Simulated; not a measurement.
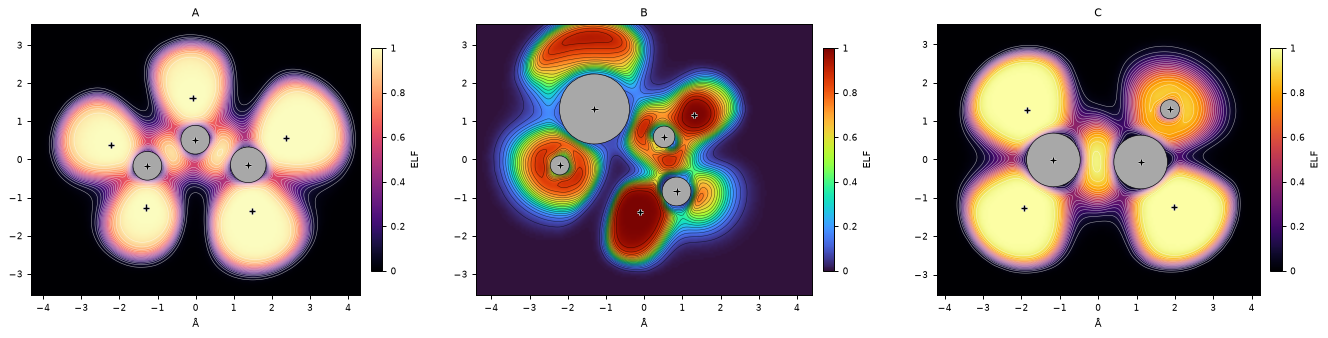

The ELF of 3 systems, each on a plane through atoms (crosses mark nuclei in the plane; grey discs cover the cores).

All numbers below come from isolated molecule in a Gaussian basis; Kohn-Sham density functional theory, functional PBE0.

System 1: CH4FGaO (SMILES C[OH+][Ga][F]) (charge +1, doublet), the plane of atoms C1, O4 and H8. Geometry: PBE0-D3(BJ)/def2-SVP.

```yaml
atoms:
  - { symbol: C, position_ang: [0.0793, 0.4614, -0.6264] }
  - { symbol: F, position_ang: [3.0524, -0.0332, 0.2228] }
  - { symbol: Ga, position_ang: [3.0258, 0.6332, -1.3770] }
  - { symbol: O, position_ang: [1.0887, 0.8278, -1.6256] }
  - { symbol: H, position_ang: [0.6303, 0.0727, 0.2367] }
  - { symbol: H, position_ang: [-0.5682, -0.3127, -1.0560] }
  - { symbol: H, position_ang: [-0.4834, 1.3630, -0.3556] }
  - { symbol: H, position_ang: [0.6938, 1.1848, -2.4377] }
```

System 2: ClFH3Si2 (charge +1), the plane of atoms Si4, Si3 and H5. Geometry: B3LYP-D3(BJ)/6-311G**.

```xyz
7

Cl   -0.9177   -1.0334   -2.5040
F    -2.7103   -1.3212    0.0428
Si   -1.8536   -0.1843   -0.6494
Si    0.4024   -0.4715   -0.7332
H    -2.6233    1.0006   -1.0361
H     0.9832   -1.7262   -0.2356
H     1.2686    0.6260   -1.1862
```

System 3: C2H7AlB (doublet), the plane of atoms B4, C1 and H7. Geometry: BLYP-D3(BJ)/def2-SVP.

```xyz
11

C    -1.1674    1.1318   -0.2285
C    -1.2108    0.3017   -1.3938
Al   -0.0862   -0.6725    0.2509
B    -2.0356    0.9711    1.0296
H    -1.8932    1.7355    1.9592
H    -2.8604    0.0806    1.0873
H    -0.4094    1.9373   -0.2609
H    -0.6348    0.5487   -2.2997
H    -2.0233   -0.4361   -1.5124
H    -0.8202   -2.0071    0.6680
H     1.4604   -0.3453    0.3413
```

Q: Match each panel to its system.

A: Panel A is system 3, C2H7AlB: the plane holds C, B and H. C–C (1.43 Å): the ELF peaks at about 0.95 between the atoms (localised, covalent bonding). Panel B is system 1, CH4FGaO: the plane holds C, F, Ga, O and H. C–O (1.47 Å): the ELF peaks at about 0.90 between the atoms: a shared but strongly polarised pair. Panel C is system 2, ClFH3Si2: the plane holds F, Si and H. Si–F (1.58 Å): the ELF peaks at about 0.85 in the valence shell of F, 0.6 Å from its nucleus, and is about 0.55 at the midpoint.

Time and hardware: 3 timed runs behind this (inputs of 7 to 11 atoms) needed 6.3 to 13 s of wall time each, on 2 threads of Intel Xeon Platinum 8259CL (Skylake/Cascade Lake) or Intel Xeon Platinum 8488C (Sapphire Rapids). Launch command: `dft run input.yaml --threads 2 --pin off --max-ram 4350MiB --events-out events.jsonl --progress --plain --runs-dir runs`. The hosts were shared with other jobs. The program was a development build.
